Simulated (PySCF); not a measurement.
**C3H14N2OSi3 (SMILES CN[SiH2]NC(=O)[SiH2]C[SiH3]): density, localisation and related maps**

Input file:

```
{"job": {"kind": "nmr", "xc": "PBE0", "basis": "pcSseg-1"}, "charge": 0, "multiplicity": 1}
C      3.698122     1.031875    -0.925361
N      2.505373     0.288282    -0.589244
Si     2.067943    -0.069942     1.026693
N      0.699640    -1.180331     0.956711
C     -0.443686    -0.657569     0.506946
O     -0.424391     0.519193     0.140746
Si    -2.075841    -1.643548     0.438195
C     -3.203253    -0.545299    -0.590945
Si    -2.588563     1.249925    -0.916912
H      3.557597     2.114336    -0.846474
H      4.008891     0.794653    -1.944188
H      4.493124     0.743453    -0.241658
H      1.744249     0.510886    -1.216024
H      3.145822    -0.890669     1.583376
H      1.690656     1.011360     1.938500
H      0.709641    -2.136574     1.263778
H     -1.767288    -2.962974    -0.134820
H     -2.499512    -1.838334     1.831330
H     -4.184929    -0.480874    -0.121581
H     -3.377652    -1.007857    -1.563022
H     -3.765959     1.840926    -1.603781
H     -2.453165     2.025844     0.308351
H     -1.541570     1.310221    -1.931419
```

Launched as:

```sh
OMP_NUM_THREADS=1 python probes_run.py task.json out
```

Geometry: GFN2-xTB.

Level of theory: PySCF 2.14.0, PBE0/pcSseg-1, SCF density, gas phase, non-relativistic.

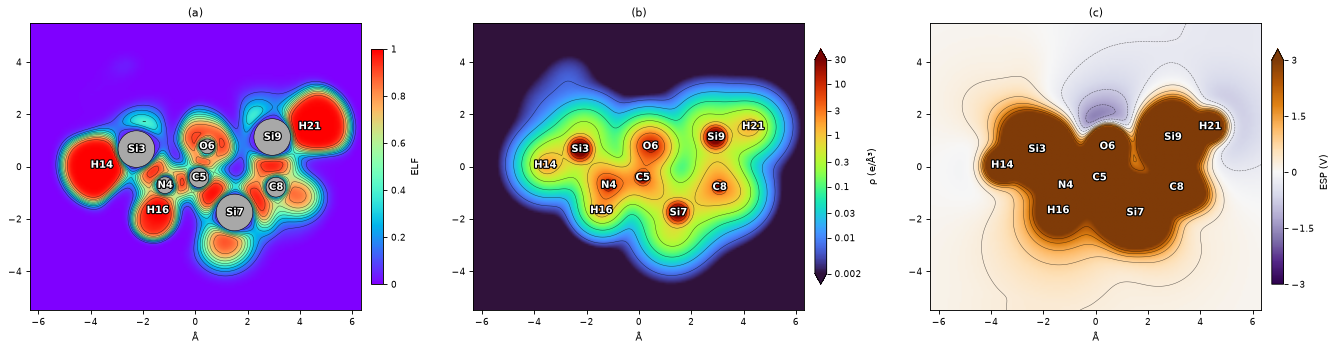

Figure 1. (a) ELF; (b) electron density; (c) electrostatic potential on the plane of atoms Si3, N4 and H16. Grey discs cover the atomic cores in the ELF map.

Q: Read the bonding off the picture.

A: The plane passes through Si, N, C, O and H nuclei.
C–O (1.23 Å): the density is about 3.1 e/Å³ at the midpoint; the ELF peaks at about 0.85 between the atoms: a short, strongly polar bond.
C–N (1.34 Å): ρ at the midpoint is about 2.4 e/Å³; the ELF peaks at about 0.90 between the atoms; localised, covalent bonding.
C–Si (1.88 Å): the density is about 0.93 e/Å³ at the midpoint; the ELF peaks at about 0.95 between the atoms, as expected for a shared electron pair.
N–H (1.00 Å): the density is about 2.9 e/Å³ at the midpoint; the ELF climbs to about 1 towards the hydrogen, as it does in any bond to H; a covalent bond by its length.
Si–N (1.76 Å): ρ is about 1 e/Å³ halfway; the ELF peaks at about 0.95 between the atoms: a shared but strongly polarised pair.
In this plane, outside the dense part of the molecule, the potential is most negative (−1.6 V) near O6.

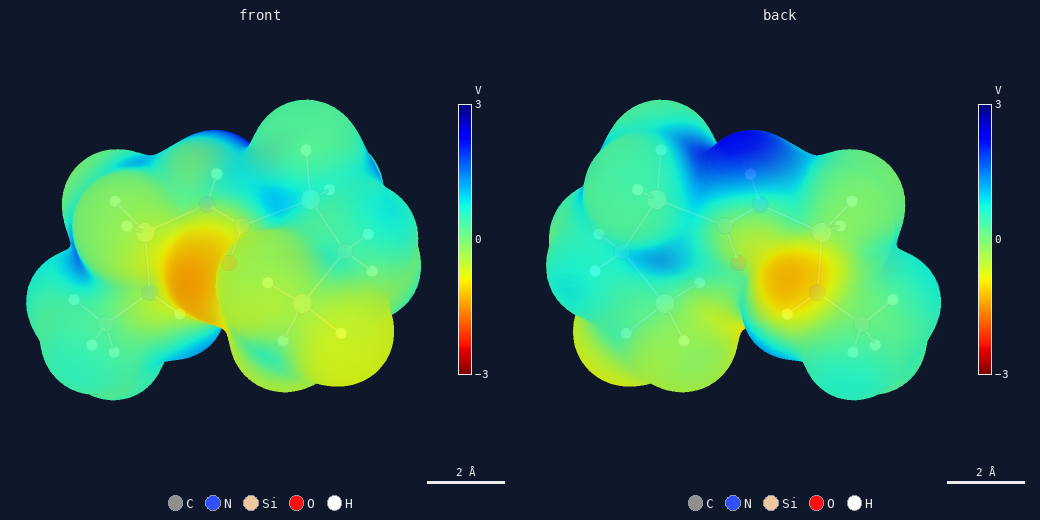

Figure 2. The electrostatic potential painted on the density surface at 0.002 e/bohr³, seen from the front and from behind; the colour scale runs from red (negative) to blue (positive).

Q: Describe the electrostatic potential map.

A: The most negative region (about −1.4 V) lies over O6, the most positive (about +2.2 V) over H16. O6 is a likely acceptor of a hydrogen bond.

Run time: the PBE0/pcSseg-1 NMR shielding run behind this (23 atoms in its input) needed 2.3 min of wall time on one thread of Arm Neoverse N1, with a peak memory of 1.1 GiB. The host was shared, so the time is rough.
